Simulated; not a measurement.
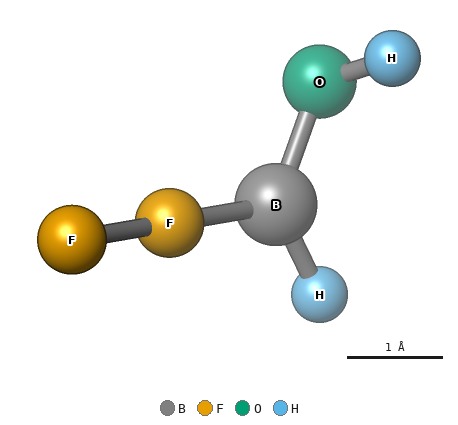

**Figure 1.** The structure as given in the input (ball-and-stick view, seen at a tilt). Bond lengths as drawn: B–F 1.57 Å, B–H 1.19 Å, B–O 1.41 Å, F–F 1.44 Å and H–O 1.01 Å.

## Geometry relaxation, with input and output: BH2OF2

System: BH2OF2, multiplicity 2.
Method: UKS B3LYP/def2-SVPD.

The input holds or restrains some coordinates. It belongs to a series of runs on one base structure; here: pulled along the bonds that form and break, towards end B.

The program's output
```
The last accepted step is kept in [file] (removed where the run ends without a failure and the disk answers)
Engine: dft, aarch64-unknown-linux-gnu
Functional definition: B3LYP
  parameter a0 = 0.2
  parameter ax = 0.72
  parameter ac = 0.81
  exchange = (1 - a0 - ax)*slater_x + ax*b88_x + a0*exact_x
  correlation = (1 - ac)*vwn_rpa_c + ac*lyp_c
842 factors; their error is unknown
mean field evaluation 1: about -8174.7284 eV, gradient 3.8e1 eV
mean field evaluation 2: about -8161.9349 eV, gradient 7.0e1 eV
mean field evaluation 4: about -8179.7024 eV, gradient 4.2e0 eV
mean field evaluation 8: about -8179.7538 eV, gradient 1.7e-1 eV
mean field evaluation 16: about -8179.7841 eV, gradient 9.7e-5 eV
mean field -8179.78410439 eV, -300.6015213794 hartree, gradient 2.8e-5 eV, S^2 0.752904; 0 other end points of the search recorded, 0 dependent functions left out
the calculation of the forces begins
reference -8179.78436279 eV, -300.6015308757 hartree; 17, 16 occupied and 88, 89 virtual orbitals, 842 factors
relax step   1: F+E_penalty+E_count = -8179.78410439 eV  Δ(F+E_penalty+E_count) = +0.000e0 eV  max|allowed force component| = 1.645e1 eV/Å  E_restraint = 14.88750000 eV  max|allowed force component, restraints' pulls added| = 2.770e1 eV/Å  Δτ_max = 0.0000 Å  (34 SCF iters, accepted)
  distance F 1 - F 5 = 1.4400 Å
  distance B 0 - F 1 = 1.5700 Å
these checks for a lower state are left out or cut short: starts, cluster_reference, orbital_swaps, neighbouring_geometries, increment
842 factors; their error is unknown
mean field -8179.37876231 eV, -300.5866253330 hartree, gradient 2.1e-5 eV, S^2 0.756533; 0 other end points of the search recorded, 0 dependent functions left out
[... from here on the field's lines of each further geometry are left out, up to the last ...]
relax step   2: F+E_penalty+E_count = -8179.37876231 eV  Δ(F+E_penalty+E_count) = +4.053e-1 eV  max|allowed force component| = 1.176e1 eV/Å  E_restraint = 7.20629588 eV  max|allowed force component, restraints' pulls added| = 1.665e1 eV/Å  Δτ_max = 0.1939 Å  (45 SCF iters, accepted)
relax step   3: F+E_penalty+E_count = -8178.25712214 eV  Δ(F+E_penalty+E_count) = +1.122e0 eV  max|allowed force component| = 9.567e0 eV/Å  E_restraint = 2.20201368 eV  max|allowed force component, restraints' pulls added| = 6.681e0 eV/Å  Δτ_max = 0.1904 Å  (47 SCF iters, accepted)
relax step   4: F+E_penalty+E_count = -8177.83691851 eV  Δ(F+E_penalty+E_count) = +4.202e-1 eV  max|allowed force component| = 7.704e0 eV/Å  E_restraint = 0.96555215 eV  max|allowed force component, restraints' pulls added| = 1.648e0 eV/Å  Δτ_max = 0.1927 Å  (49 SCF iters, accepted)
relax step   5: F+E_penalty+E_count = -8178.16526119 eV  Δ(F+E_penalty+E_count) = -3.283e-1 eV  max|allowed force component| = 6.395e0 eV/Å  E_restraint = 1.08563583 eV  max|allowed force component, restraints' pulls added| = 2.308e0 eV/Å  Δτ_max = 0.1950 Å  (44 SCF iters, accepted)
relax step   6: F+E_penalty+E_count = -8178.25884291 eV  Δ(F+E_penalty+E_count) = -9.358e-2 eV  max|allowed force component| = 6.000e0 eV/Å  E_restraint = 1.10506747 eV  max|allowed force component, restraints' pulls added| = 2.854e0 eV/Å  Δτ_max = 0.1949 Å  (44 SCF iters, accepted)
relax step   7: F+E_penalty+E_count = -8178.20980551 eV  Δ(F+E_penalty+E_count) = +4.904e-2 eV  max|allowed force component| = 6.867e0 eV/Å  E_restraint = 0.71390083 eV  max|allowed force component, restraints' pulls added| = 1.013e0 eV/Å  Δτ_max = 0.2000 Å  (46 SCF iters, accepted)
relax step   8: F+E_penalty+E_count = -8178.29099627 eV  Δ(F+E_penalty+E_count) = -8.119e-2 eV  max|allowed force component| = 6.462e0 eV/Å  E_restraint = 0.79185888 eV  max|allowed force component, restraints' pulls added| = 9.931e-1 eV/Å  Δτ_max = 0.0974 Å  (45 SCF iters, accepted)
relax step   9: F+E_penalty+E_count = -8178.25989341 eV  Δ(F+E_penalty+E_count) = +3.110e-2 eV  max|allowed force component| = 6.223e0 eV/Å  E_restraint = 0.75649622 eV  max|allowed force component, restraints' pulls added| = 8.275e-1 eV/Å  Δτ_max = 0.1068 Å  (44 SCF iters, accepted)
relax step  10: F+E_penalty+E_count = -8178.24825078 eV  Δ(F+E_penalty+E_count) = +1.164e-2 eV  max|allowed force component| = 6.326e0 eV/Å  E_restraint = 0.73955364 eV  max|allowed force component, restraints' pulls added| = 6.349e-1 eV/Å  Δτ_max = 0.0114 Å  (42 SCF iters, accepted)
the calculation of the forces begins
reference -8178.20616273 eV, -300.5435330932 hartree; 17, 16 occupied and 88, 89 virtual orbitals, 842 factors
relax step  11: F+E_penalty+E_count = -8178.20589768 eV  Δ(F+E_penalty+E_count) = +4.235e-2 eV  max|allowed force component| = 6.622e0 eV/Å  E_restraint = 0.68671245 eV  max|allowed force component, restraints' pulls added| = 9.307e-2 eV/Å  Δτ_max = 0.0627 Å  (40 SCF iters, accepted)
  distance F 1 - F 5 = 1.3536 Å
  distance B 0 - F 1 = 2.5080 Å
```

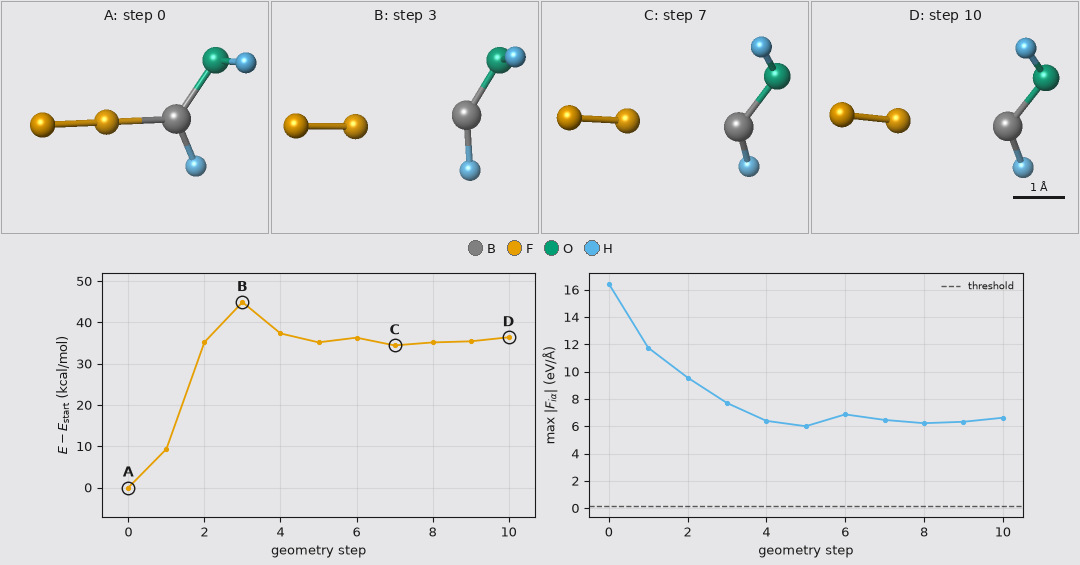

**Figure 2.** Frames of the restrained relaxation (ball-and-stick view, seen at a tilt) above the curves, on which the letters mark them (the first geometry is step 0 here and step 1 in the log).

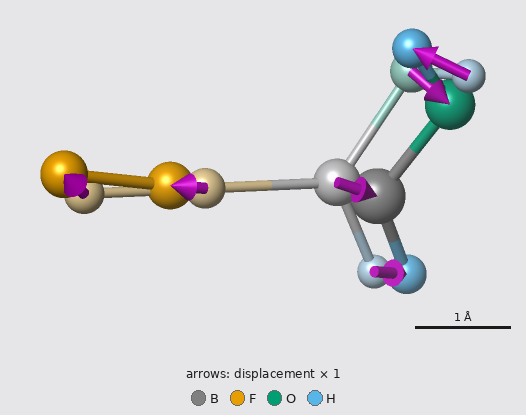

**Figure 3.** Start (faint) and end (solid) with the displacements as pink arrows, at true length (ball-and-stick view, seen at a tilt). The two geometries are laid on each other by the best rigid fit. The largest move after the best rigid fit is that of H4, 0.66 Å. By element the largest moves are H 0.66 Å, O 0.56 Å, B 0.52 Å, F 0.44 Å. Distances before and after: B1–F2 1.570 → 2.508 Å, B1–O3 1.410 → 1.322 Å, F2–F6 1.440 → 1.354 Å, O3–H4 1.010 → 0.969 Å. Bonds break: B1–F2 (1.57 → 2.51 Å). Among the angles that change: B1–O3–H4 109.5° → 117.1°, O3–B1–H5 120.0° → 127.0°. Over 10 geometry steps the energy rises by 36.4 kcal/mol. The largest force component goes from 16 to 6.6 eV/Å. (Atoms are counted from 1 in the order of the input.)

```
842 factors; their error is unknown
mean field -8178.20589768 eV, -300.5435233528 hartree, gradient 2.4e-5 eV, S^2 0.754329; 1 other end points of the search recorded, 0 dependent functions left out
the calculation of the forces begins
reference -8178.20616273 eV, -300.5435330932 hartree; 17, 16 occupied and 88, 89 virtual orbitals, 842 factors
Total energy: -8178.20616273 eV, -300.5435330932 hartree
Atom 0 at    -0.156271    -0.017977    -0.494186 Å, force     0.106853    -0.030377     0.309603 eV/Å
Atom 1 at     0.043295    -0.042053     2.005711 Å, force    -0.974607     0.448242    -6.622189 eV/Å
Atom 2 at     1.009195    -0.416115    -0.975188 Å, force    -0.020547     0.036587     0.075806 eV/Å
Atom 3 at     1.718711    -0.575986    -0.335430 Å, force    -0.093066     0.005475    -0.036427 eV/Å
Atom 4 at    -1.146815     0.238798    -1.121790 Å, force     0.027189    -0.012190     0.003277 eV/Å
Atom 5 at     0.243386    -0.138567     3.340983 Å, force     0.954178    -0.447737     6.269931 eV/Å
Dipole moment:     0.217073    -0.056372    -0.395185 e Å
```

Trajectory as extended XYZ (Å, eV, eV/Å), 11 frames, from step=1 to step=11
```
6
Properties=species:S:1:pos:R:3:forces:R:3 step=1 energy=-8179.78410
B     0.0000    0.0000    0.0000    2.2771   0.1030   0.7970
F     0.0000    0.0000    1.5700    0.0353   0.0184 -16.4474
O     1.2211    0.0000   -0.7050   -1.7141  -2.0368   1.5601
H     1.5209   -0.9519   -0.8599   -0.2186   1.8319   0.1865
H    -1.0305    0.0000   -0.5950   -0.3838   0.0883   0.4814
F     0.0000    0.0000    3.0100    0.0041  -0.0049  13.4224
6
Properties=species:S:1:pos:R:3:forces:R:3 step=2 energy=-8179.37876
B    -0.0010    0.0025   -0.1887    2.1573   0.1234   1.5108
F    -0.0010    0.0028    1.7261   -0.0462   0.0036 -11.7558
O     1.2339   -0.0239   -0.7675   -2.0339  -0.8466   1.1116
H     1.5533   -0.9453   -0.8718    0.2591   0.6261   0.0110
H    -1.0756    0.0113   -0.6819   -0.3566   0.1141   0.2413
F     0.0019    0.0007    3.2039    0.0203  -0.0206   8.8812
6
Properties=species:S:1:pos:R:3:forces:R:3 step=3 energy=-8178.25712
B     0.0131    0.0076   -0.3785   -0.3960   0.3347   2.3683
F    -0.0029    0.0028    1.8789   -0.0654   0.0367  -9.5671
O     1.2351   -0.0387   -0.7946    0.3288  -0.3763  -0.5449
H     1.5715   -0.9408   -0.8726    0.5954  -0.0289  -0.0914
H    -1.1069    0.0171   -0.7112   -0.5060   0.0712  -0.4447
F     0.0017    0.0001    3.2980    0.0432  -0.0375   8.2798
6
Properties=species:S:1:pos:R:3:forces:R:3 step=4 energy=-8177.83692
B     0.0331    0.0649   -0.4843   -0.5373  -0.0844   1.8718
F    -0.0857    0.0322    2.0174   -0.3107   0.3647  -7.7037
O     1.2312   -0.0691   -0.9848    0.6196  -1.6482  -0.4201
H     1.6497   -0.9629   -0.8196   -0.2628   1.5014  -0.1492
H    -1.1357    0.0192   -0.7136    0.0390   0.2264  -0.5803
F     0.0190   -0.0362    3.4050    0.4522  -0.3599   6.9814
6
Properties=species:S:1:pos:R:3:forces:R:3 step=5 energy=-8178.16526
B    -0.0189   -0.0053   -0.4763    0.2882  -0.3081   0.8707
F     0.1066    0.0529    2.0424    0.5361   0.2933  -6.3949
O     1.1630   -0.1315   -1.0658   -0.2022  -1.3082   0.2633
H     1.7090   -0.8904   -0.7180   -0.4035   1.3871  -0.2371
H    -1.1788    0.0937   -0.7971    0.4020   0.3569  -0.1702
F    -0.0693   -0.0712    3.4349   -0.6206  -0.4209   5.6682
6
Properties=species:S:1:pos:R:3:forces:R:3 step=6 energy=-8178.25884
B    -0.0373   -0.0361   -0.4848    0.1243  -0.1943   0.2438
F     0.0921   -0.0499    2.0240    0.3333  -0.1123  -6.0005
O     1.0939   -0.2376   -1.1620    1.0805  -1.7648   2.2794
H     1.7789   -0.7798   -0.5736   -1.7904   1.8771  -1.7873
H    -1.1892    0.1877   -0.8138    0.6244   0.1304   0.0083
F    -0.0269   -0.0362    3.4303   -0.3722   0.0640   5.2563
6
Properties=species:S:1:pos:R:3:forces:R:3 step=7 energy=-8178.20981
B    -0.1018   -0.0494   -0.4743   -0.6030   0.0632   0.9717
F     0.0045   -0.1218    2.0259   -0.6625  -0.2984  -6.8668
O     1.0191   -0.3814   -1.0448    1.0129  -0.2800  -0.2643
H     1.7726   -0.6206   -0.4781   -0.2616   0.0868  -0.1479
H    -1.1314    0.2589   -0.9818   -0.1695   0.0840  -0.1624
F     0.1485   -0.0376    3.3732    0.6836   0.3443   6.4696
6
Properties=species:S:1:pos:R:3:forces:R:3 step=8 energy=-8178.29100
B    -0.1417   -0.0943   -0.4767    0.0640   0.2014   0.4882
F     0.0366   -0.0304    2.0149   -0.6595   0.2093  -6.4623
O     1.0233   -0.3729   -1.0212    0.1653  -0.0865   0.0080
H     1.7548   -0.6133   -0.4336   -0.1029   0.0125  -0.0187
H    -1.1331    0.2671   -1.0381   -0.0941  -0.0520  -0.0264
F     0.1716   -0.1081    3.3748    0.6273  -0.2846   6.0111
6
Properties=species:S:1:pos:R:3:forces:R:3 step=9 energy=-8178.25989
B    -0.1271    0.0115   -0.4815    0.4884  -0.3030   0.0402
F     0.0195   -0.0298    2.0228   -0.7886   0.4846  -6.2231
O     1.0048   -0.4561   -1.0095   -0.4065   0.2758   0.3696
H     1.7507   -0.5758   -0.4022   -0.1096  -0.0178  -0.0529
H    -1.1444    0.2324   -1.0795    0.0158   0.0212   0.0491
F     0.2078   -0.1340    3.3700    0.8005  -0.4608   5.8171
6
Properties=species:S:1:pos:R:3:forces:R:3 step=10 energy=-8178.24825
B    -0.1312    0.0066   -0.4837    0.3919  -0.2369   0.1212
F     0.0221   -0.0325    2.0195   -0.8281   0.4790  -6.3264
O     1.0055   -0.4500   -1.0033   -0.3178   0.2182   0.2786
H     1.7463   -0.5752   -0.3917   -0.0958  -0.0163  -0.0366
H    -1.1450    0.2335   -1.0846    0.0134   0.0142   0.0312
F     0.2138   -0.1343    3.3638    0.8364  -0.4583   5.9320
6
Properties=species:S:1:pos:R:3:forces:R:3 step=11 energy=-8178.20590
B    -0.1563   -0.0180   -0.4942    0.1069  -0.0304   0.3096
F     0.0433   -0.0421    2.0057   -0.9746   0.4482  -6.6222
O     1.0092   -0.4161   -0.9752   -0.0205   0.0366   0.0758
H     1.7187   -0.5760   -0.3354   -0.0931   0.0055  -0.0364
H    -1.1468    0.2388   -1.1218    0.0272  -0.0122   0.0033
F     0.2434   -0.1386    3.3410    0.9542  -0.4477   6.2699
```

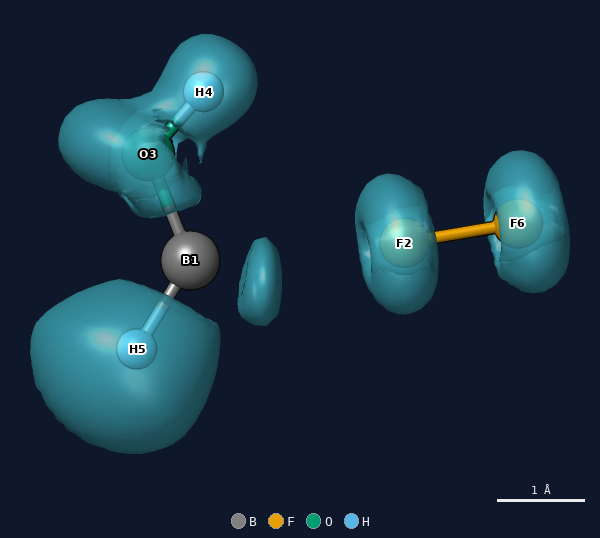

**Figure 4.** Isosurface of the electron localisation function at 0.8 (cyan), seen face on. Core shells and regions of very low density are left out. Values along the shortest contacts: B1···F2 (2.51 Å): the ELF is only about 0.15 between them. B–O (1.32 Å): the ELF peaks at about 0.90 between the atoms, which marks a polar covalent bond.

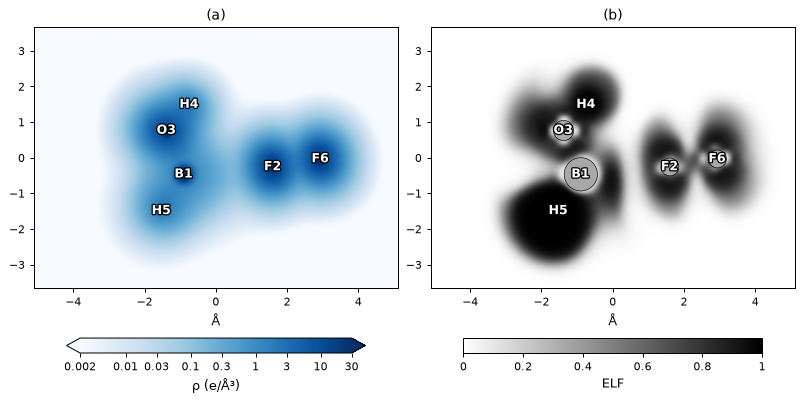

**Figure 5.** (a) total electron density; (b) ELF on the molecular plane. Grey discs, where drawn, cover atomic cores. B1···F2 (2.51 Å): ρ at the midpoint is about 0.17 e/Å³; the ELF is only about 0.15 between them. F–F (1.35 Å): ρ is about 2.2 e/Å³ halfway; the ELF peaks at about 0.65 between the atoms.

The run was set up as follows.

Input file
```yaml
crystal:
  periodic: [false, false, false]
  atoms:
    - { symbol: B, position_ang: [0.0, 0.0, 0.0] }
    - { symbol: F, position_ang: [0.0, 0.0, 1.57] }
    - { symbol: O, position_ang: [1.2211, 0.0, -0.705] }
    - { symbol: H, position_ang: [1.5209, -0.9519, -0.8599] }
    - { symbol: H, position_ang: [-1.0305, 0.0, -0.595] }
    - { symbol: F, position_ang: [0.0, 0.0, 3.01] }
magnetization:
  spin_polarized: true
  initial_magnetization: 1
basis:
  gaussian: { orbitals: def2-SVPD }
hamiltonian:
  xc: b3lyp
relax:
  f_tol: 0.15
  max_steps: 25
  restrain:
    - { distance: [1, 5], at: 1.14, k: 30.0 }
    - { distance: [0, 1], at: 2.52, k: 30.0 }
output:
  orbitals: {}
```

Launch command:
```bash
dft run input.yaml --threads 4 --pin off --max-ram 5120MiB --backend cpu --events-out ev --progress --plain --runs-dir out
```

Results in brief

- outcome: converged under the restraints of the input
- total energy: −8178.2062 eV
- mean-field energy: −8178.2062 eV
- ⟨S²⟩: 0.754
- largest force (length of the vector) at the end, held atoms and coordinates included: 6.709 eV/Å
- hardware: 4 threads of Arm Neoverse V1, 24 GiB of memory available, shared host
- wall time: 19 s (CPU time 71 s)
- peak memory: 0.22 GiB
